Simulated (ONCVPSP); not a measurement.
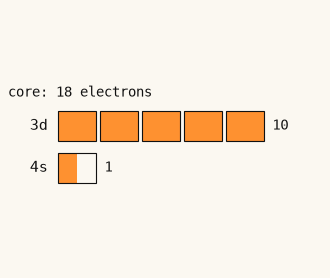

*The valence shells of the reference configuration: a box for each of the 2l + 1 orbitals, shaded by the share of the shell that is filled, with the electron count at the right.*

## Pseudopotential generation, with input and output: Ga

- system: gallium (Ga, Z = 31), core [Ar], reference valence 3d10 4s1 (an ion of charge +2), valence charge 13.
- method: ONCV potential, PBE, scalar-relativistic, made with ONCVPSP 4.0.1

### The input
```
# ATOM AND REFERENCE CONFIGURATION
# atsym  z   nc   nv     iexc    psfile
  Ga 31.00    5    2        4      upf
#
#   n    l    f
    1    0    2.00
    2    0    2.00
    2    1    6.00
    3    0    2.00
    3    1    6.00
    3    2   10.00
    4    0    1.00
#
# PSEUDOPOTENTIAL AND OPTIMIZATION
# lmax
    2
#
#   l,   rc,      ep,       ncon, nbas, qcut
    0    1.65    0.00    5    8    3.30
    1    1.55    0.27    4    9    6.10
    2    0.70    0.00    3    6   14.10
#
# LOCAL POTENTIAL
# lloc, lpopt,  rc(5),   dvloc0
    4    5    0.65    4.00
#
# VANDERBILT-KLEINMAN-BYLANDER PROJECTORs
# l, nproj, debl
    0    2    1.30
    1    2    2.80
    2    2    3.90
#
# MODEL CORE CHARGE
# icmod, fcfact, rcfact
    3    5.50    1.35
#
# LOG DERIVATIVE ANALYSIS
# epsh1, epsh2, depsh
   -3.00    5.00    0.02
#
# OUTPUT GRID
# rlmax, drl
    6.00    0.01
#
# TEST CONFIGURATIONS
# ncnf
    4
# nvcnf
#   n    l    f
    3
    3    2   10.00
    4    0    2.00
    4    1    1.00
#
    2
    3    2   10.00
    4    0    2.00
#
    2
    3    2   10.00
    4    0    0.00
#
    2
    3    2    9.00
    4    0    0.00
#
```

Launched with:
```bash
oncvpsp.x < Ga.dat > Ga.out
```

### The program's output (extracts)
```
ONCVPSP  (Optimized Norm-Conservinng Vanderbilt PSeudopotential)
scalar-relativistic version 4.0.1

#   n    l    f        energy (Ha)
    1    0    2.00    -3.7670002E+02
    2    0    2.00    -4.7132626E+01
    2    1    6.00    -4.1125700E+01
    3    0    2.00    -6.1907595E+00
    3    1    6.00    -4.3803801E+00
    3    2   10.00    -1.4463864E+00
    4    0    1.00    -9.5804225E-01

Reference configufation results
  iterations    26
  all-electron total energy (Ha)   -1.94295231D+03

Begin loop to  construct optimized pseudo wave functions
and semi-local pseudopoentials for all angular momenta

   Wellstate for l =  0  n =  6
     eigenvalue =   0.3420
     asymptotic potential =   0.8420
     half-point radius =  5.7539

Calculating optimized projector #   1

 for l=   0

    Fraction of norm inside rc  0.300744
    Optimizing pswf for qcut=   3.29 a_B^-1,  ecut=   5.41 Ha
    Residual kinetic energy error=  8.25D-03 Ha

    Energy error per electron        Cutoff
         Ha          eV             Ha
         0.01000     0.27211        5.13
         0.00100     0.02721       14.30
         0.00010     0.00272       47.35
         0.00001     0.00027       61.61

Calculating optimized projector #   2

 for l=   0

    Fraction of norm inside rc  0.067780
    Optimizing pswf for qcut=   3.29 a_B^-1,  ecut=   5.41 Ha
    Residual kinetic energy error=  1.09D-02 Ha

    Energy error per electron        Cutoff
         Ha          eV             Ha
         0.01000     0.27211        5.65
         0.00100     0.02721       38.91
         0.00010     0.00272       74.75
         0.00001     0.00027       85.68

WARNING wellstate: moderately localized bound state found for n= 4 l=  1
WARNING scattering state with energy  0.05000000
WARNING will be used for the first projector

   Wellstate for l =  1  n =  5
     eigenvalue =   0.0500
     asymptotic potential =   0.5500
     half-point radius =  4.3845

   Wellstate for l =  1  n =  6
     eigenvalue =   2.8500
     asymptotic potential =   3.3500
     half-point radius =  2.9023

Calculating optimized projector #   1

 for l=   1

    Fraction of norm inside rc  0.079377
    Optimizing pswf for qcut=   6.10 a_B^-1,  ecut=  18.63 Ha
    Residual kinetic energy error=  1.06D-04 Ha

    Energy error per electron        Cutoff
         Ha          eV             Ha
         0.01000     0.27211        2.75
         0.00100     0.02721        7.77
         0.00010     0.00272       19.55
         0.00001     0.00027      107.19

Calculating optimized projector #   2

 for l=   1

    Fraction of norm inside rc  0.076324
    Optimizing pswf for qcut=   6.10 a_B^-1,  ecut=  18.63 Ha
    Residual kinetic energy error=  1.05D-02 Ha

    Energy error per electron        Cutoff
         Ha          eV             Ha
         0.01000     0.27211       19.05
         0.00100     0.02721      124.95
         0.00010     0.00272      149.10
         0.00001     0.00027      190.58

   Wellstate for l =  2  n =  5
     eigenvalue =   2.4536
     asymptotic potential =   2.9536
     half-point radius =  2.2144

Calculating optimized projector #   1

 for l=   2

    Fraction of norm inside rc  0.501155
    Optimizing pswf for qcut=  14.10 a_B^-1,  ecut=  99.41 Ha
    Residual kinetic energy error=  1.66D-02 Ha

    Energy error per electron        Cutoff
         Ha          eV             Ha
         0.01000     0.27211      110.16
         0.00100     0.02721      284.72

Calculating optimized projector #   2

 for l=   2

    Fraction of norm inside rc  0.030811
    Optimizing pswf for qcut=  14.10 a_B^-1,  ecut=  99.41 Ha
    Residual kinetic energy error=  3.31D-03 Ha

    Energy error per electron        Cutoff
         Ha          eV             Ha
         0.01000     0.27211       87.56
         0.00100     0.02721      112.37
         0.00010     0.00272      254.32
         0.00001     0.00027      500.76

Construct Vanderbilt / Kleinmman-Bylander projectors

B matrix Hermiticity error, ll=   0
   1   2   -5.3356E-05

  Orthonormal projector coefficients  2.3869E+01  3.6657E+00

B matrix Hermiticity error, ll=   1
   1   2    9.9274E-05

  Orthonormal projector coefficients  1.5770E+01  3.2775E+00

B matrix Hermiticity error, ll=   2
   1   2   -4.7543E-04

  Orthonormal projector coefficients -2.4604E+01 -1.0909E+01

Model core correction analysis
  based on d2Exc/dn_idn_j

d2excae - all-electron derivatives

   -3.105307D-02   -8.596307D-03
   -8.594802D-03   -4.923438D-02

d2excps - pseudofunction derivatives with no core correction

   -5.016364D-02   -9.531642D-03
   -9.528060D-03   -5.360058D-02

rms 2nd derivative error    9.823739E-03

rmatch, rhocmatch    0.7841   15.3998

Teter function model core charge with specified parameters

d2excps - pseudofunction derivatives with core correction

   -3.492156D-02   -8.653754D-03
   -8.650819D-03   -5.186227D-02

rms 2nd derivative error    2.338668E-03

Pseudoatom total energy  -76.943781

Diagnostic tests using Vanderbilt-Kleinman-Bylander pseudopotentials
  1 or more projectors used as specified by nproj input data

   l    rcore       rmatch      e in        delta e   norm test  slope test

   0   1.6562013   1.7064872  -0.9580422  -0.0000018   1.0000402   0.9999982
   0   1.6562013   1.7064872   0.3419578   0.0000065   1.0001602   1.0001602

   1   1.5507269   1.5978104   0.0500000   0.0000165   1.0000820   1.0000820
   1   1.5507269   1.5978104   2.8500000   0.0000163   1.0000299   1.0000299

   2   0.7040474   0.7254238  -1.4463864  -0.0005242   1.0001255   0.9994034
   2   0.7040474   0.7254238   2.4536136  -0.0004863   1.0005192   1.0005192

 Testing for bound ghosts
   n   l    E NL Schr. Eq   E Basis Diag.   E Cutoff

       0                       -5.214336     94.88  WARNING - GHOST(-)
   1   0       -0.958044       -0.952618     94.88

   2   1       -0.653141       -0.618932    163.47

   3   2       -1.446911       -1.390208    370.06

 Testing for highly-localized positive-energy ghosts
       l    <radius>/rc     E Basis Diag.   E Cutoff

       1        0.407792        2.059800    163.47  WARNING - GHOST(+)

Test configuration 0

   n   l     f        eae           eps        diff
   1   0  2.0000 -376.70002363
   2   0  2.0000  -47.13262576
   2   1  6.0000  -41.12570041
   3   0  2.0000   -6.19075951
   3   1  6.0000   -4.38038008
   3   2 10.0000   -1.44638641   -1.44691059   -5.24D-04
   4   0  1.0000   -0.95804225   -0.95804407   -1.82D-06

    Total energies and differences
      AE_ref= -1.94295231D+03  AE_tst= -1.94295231D+03  dif=  0.00D+00
      PS_ref= -7.69437810D+01  PS_tst= -7.69437810D+01  dif=  1.42D-14
      PSP excitation error= -1.42D-14

Test configuration 1

   n   l     f        eae           eps        diff
   1   0  2.0000 -375.94425129
   2   0  2.0000  -46.38958798
   2   1  6.0000  -40.38149478
   3   0  2.0000   -5.44352838
   3   1  6.0000   -3.63301169
   3   2 10.0000   -0.70391502   -0.70846964   -4.55D-03
   4   0  2.0000   -0.32885947   -0.32865444    2.05D-04
   4   1  1.0000   -0.09478380   -0.09570229   -9.18D-04

    Total energies and differences
      AE_ref= -1.94295231D+03  AE_tst= -1.94393780D+03  dif= -9.85D-01
      PS_ref= -7.69437810D+01  PS_tst= -7.79310209D+01  dif= -9.87D-01
      PSP excitation error=  1.75D-03

Test configuration 2

   n   l     f        eae           eps        diff
   1   0  2.0000 -376.25088414
   2   0  2.0000  -46.69347132
   2   1  6.0000  -40.68571976
   3   0  2.0000   -5.74784119
   3   1  6.0000   -3.93746457
   3   2 10.0000   -1.00775638   -1.01157340   -3.82D-03
   4   0  2.0000   -0.60019325   -0.60056218   -3.69D-04

    Total energies and differences
      AE_ref= -1.94295231D+03  AE_tst= -1.94372876D+03  dif= -7.76D-01
      PS_ref= -7.69437810D+01  PS_tst= -7.77205936D+01  dif= -7.77D-01
      PSP excitation error=  3.59D-04

Test configuration 3

   n   l     f        eae           eps        diff
   1   0  2.0000 -377.19909805
   2   0  2.0000  -47.61802530
   2   1  6.0000  -41.61222923
   3   0  2.0000   -6.67975099
   3   1  6.0000   -4.86901895
   3   2 10.0000   -1.92878097   -1.92440901    4.37D-03

    Total energies and differences
      AE_ref= -1.94295231D+03  AE_tst= -1.94180310D+03  dif=  1.15D+00
      PS_ref= -7.69437810D+01  PS_tst= -7.57952480D+01  dif=  1.15D+00
      PSP excitation error=  6.77D-04

Test configuration 4

   n   l     f        eae           eps        diff
   1   0  2.0000 -378.13684040
   2   0  2.0000  -48.58035047
   2   1  6.0000  -42.57251438
   3   0  2.0000   -7.57272943
   3   1  6.0000   -5.75268303
   3   2  9.0000   -2.78243103   -2.79979222   -1.74D-02

    Total energies and differences
      AE_ref= -1.94295231D+03  AE_tst= -1.93945568D+03  dif=  3.50D+00
      PS_ref= -7.69437810D+01  PS_tst= -7.34424382D+01  dif=  3.50D+00
      PSP excitation error= -4.72D-03
```

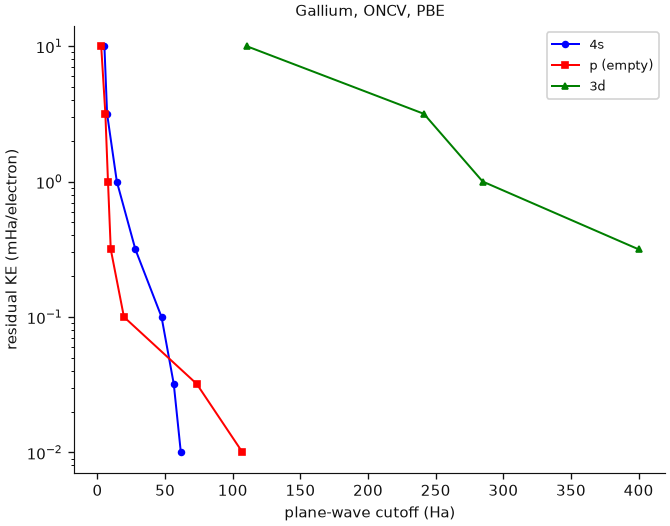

*Residual kinetic energy of the pseudo-waves (the first of each channel, and further valence shells) beyond the plane-wave cutoff, as the generator prints it.*

- Cutoffs for 1 mHa per electron: 3d: 285 Ha; 4s: 14 Ha; p (empty): 7.8 Ha.
- Hardest wave at 1 mHa per electron: 3d, with rc = 0.70 bohr and qcut = 14.1 1/bohr. The optimisation minimises, but can't always remove, the kinetic energy above qcut²/2 = 99.4 Ha, and a larger rc would as a rule soften the wave at some cost in transferability.
- Cutoffs for the occupied states: 285 Ha for 1 mHa and more than the generator's table reaches for 0.1 mHa per electron. The first is set by 3d. The potential isn't sound: its ghost test gives GHOST(-) flagged for s at -141.9 eV; GHOST(+) flagged for p at 56.1 eV.

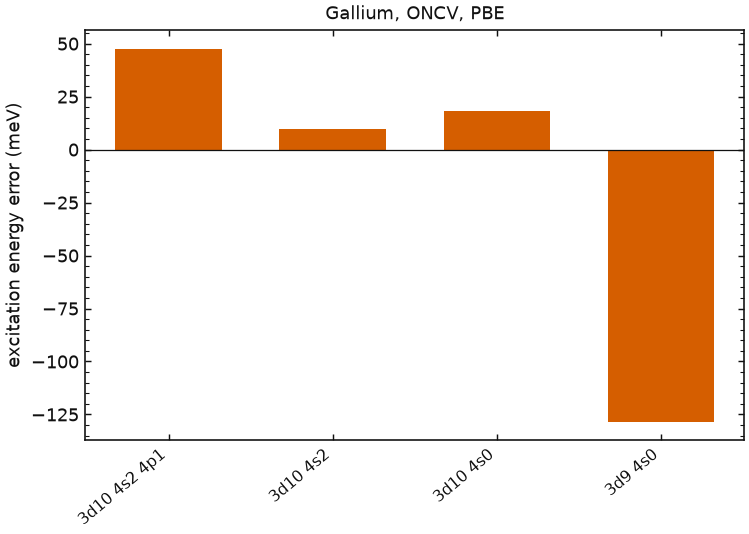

*Errors, all-electron minus pseudo, of the energies of valence configurations relative to the unpolarised reference 3d10 4s1.*

- Worst configuration: 3d9 4s0 (charge +4): the error is -128 meV on an all-electron energy of +95.15 eV relative to the reference, or 0.13 %.
- Configurations within 10 meV and within 50 meV: 1 and 3 of 4.

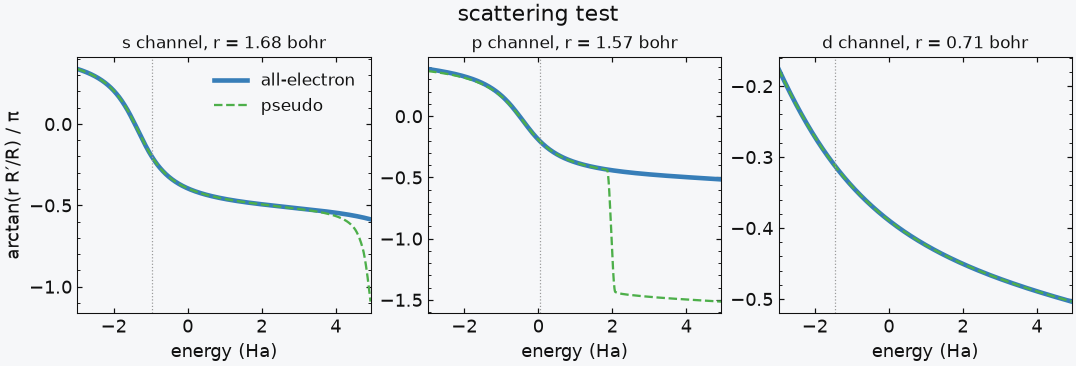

*Unwrapped phase arctan(r R′/R) in units of π against energy, all-electron (solid) and pseudo (dashed); the pseudo phase is matched to the all-electron one at the reference energy. Here R(r) is the radial function. A near-vertical step is a level narrower than the spacing of the points behind the curves. The dotted line marks the reference energy of the channel. Not drawn: f: not judged.*

- Range over which the phases agree within 0.05 rad: s: up to about 3.9 Ha; p: between about -2.9 and 2.0 Ha; d: over the whole range drawn.
- Ghost states: Going away from the reference energies, the phases part by more than π/2 in: s at about 4.9 Ha (above its reference energy, pseudo phase lower); p at about 2.0 Ha (above its reference energy, pseudo phase lower, at the flagged ghost). Such a step is either a state that only one of the two atoms has or an ordinary level shifted in energy. The separate test gives: GHOST(-) flagged for s at -141.9 eV; GHOST(+) flagged for p at 56.1 eV. The bound ghosts lie below the range of the plot.

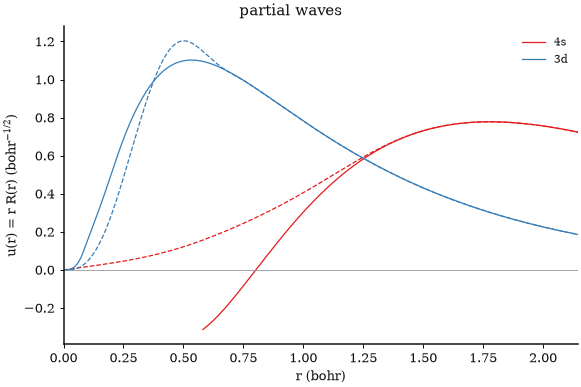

*Pseudo-waves (dashed) against the all-electron radial functions (solid). The innermost oscillations of some all-electron curves aren't drawn. Reference configuration 3d10 4s1.*

- Matching radii: 4s at 1.65 bohr; 3d at 0.70 bohr. The curves merge smoothly, so the plot gives these only roughly.
- Nodes of the pseudo-waves: 4s has no node; 3d has no node.
- Cutoffs needed: 285 Ha (loose) and more than the generator's table reaches (tight), as the cutoffs at which the residual kinetic energy of the hardest occupied pseudo-wave falls to 1 and 0.1 mHa per electron.

### Summary

- outcome: generated, with a ghost state
- cutoffs needed: 285 Ha and more than the generator's table reaches (the cutoffs at which the residual kinetic energy of the hardest occupied pseudo-wave falls to 1 and 0.1 mHa per electron)
- ghost test: GHOST(-) flagged for s at -141.9 eV; GHOST(+) flagged for p at 56.1 eV
- largest excitation error: -128 meV (all-electron minus pseudo) for 3d9 4s0, out of 4 test configurations
- rms error of d²Exc/dni dnj: 9.82 mHa without and 2.34 mHa with the model core
- clearest signs, in the scattering phases, of states that the all-electron atom lacks: p near 2.1 Ha
- range over which the phases arctan(r R′/R) at the test radius agree within 0.05 rad (a looser test near the poles than one of phase shifts): s: up to about 3.9 Ha; p: between about -2.9 and 2.0 Ha; d: over the whole range computed; f: not judged, local potential alone
- hardware: 1 CPU thread, shared host
- wall time: 4.6 s

### Notes

The potential has a bound ghost state, so it can't be used as it stands. Warnings of the program, in the generation or the tests: wellstate: moderately localized bound state found for n= 4 l= 1.
